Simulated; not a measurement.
System: MgO, space group P6_3mc (No. 186) (cell built by us, not taken from a database).

Input file:
```
crystal:
  lattice:
    - [3.2882172281, 0.0, 0.0]
    - [-1.644108614, 2.8476796527, 0.0]
    - [0.0, 0.0, 5.0847099375]
  atoms:
    - { symbol: Mg, position: [0.3333333333, 0.6666666667, -0.0083251743] }
    - { symbol: Mg, position: [0.6666666667, 0.3333333333, 0.4916748257] }
    - { symbol: O, position: [0.3333333333, 0.6666666667, 0.3833251743] }
    - { symbol: O, position: [0.6666666667, 0.3333333333, 0.8833251743] }
kpoints:
  mp_grid: { grid: [9, 9, 4] }
hamiltonian:
  xc: r2scan
scf:
  occupations: { method: fixed }
dielectric: {}
```

Launched with:
```bash
dft run input.yaml --threads 2 --pin off --max-ram 29491MiB --backend cpu --events-out ev --progress --plain --runs-dir out
```

Calculation: Born effective charges by linear response at the zone centre, in units of the proton charge, Cartesian axes of the given cell; DFT, r2SCAN, plane waves, PAW. Level: r2SCAN, no spin polarisation.

- periodic directions: 3
- potentials: PAW
- wave cutoff: 500 eV
- k mesh: 9×9×4

What does the calculation give for the mean Born effective charge of each atom? The cases: Mg 1; Mg 2; O 1; O 2.

All are equal in size, 1.84 e, and the charges add up to 0.00 e. The diagonal components of each atom differ by at most 0.09 e.

```json
{"atom": "Mg 1", "mean Born effective charge (e)": "1.84", "Born charge xx (e)": "1.806", "Born charge zz (e)": "1.897"}
{"atom": "Mg 2", "mean Born effective charge (e)": "1.84", "Born charge xx (e)": "1.806", "Born charge zz (e)": "1.897"}
{"atom": "O 1", "mean Born effective charge (e)": "-1.84", "Born charge xx (e)": "-1.806", "Born charge zz (e)": "-1.897"}
{"atom": "O 2", "mean Born effective charge (e)": "-1.84", "Born charge xx (e)": "-1.806", "Born charge zz (e)": "-1.897"}
```

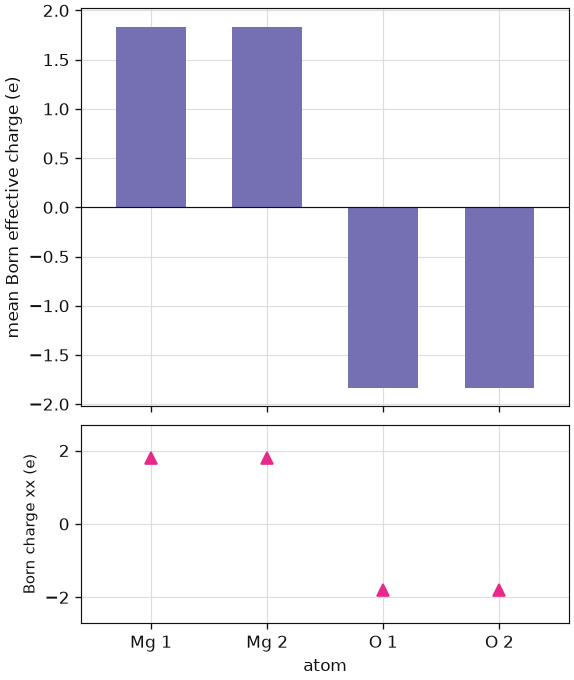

The run behind this (4 atoms in its input) took 60 s on 2 threads of AMD EPYC 7R13 (Zen 3), with a peak memory of 1.1 GiB. The host was shared with other jobs. The program was a development build.
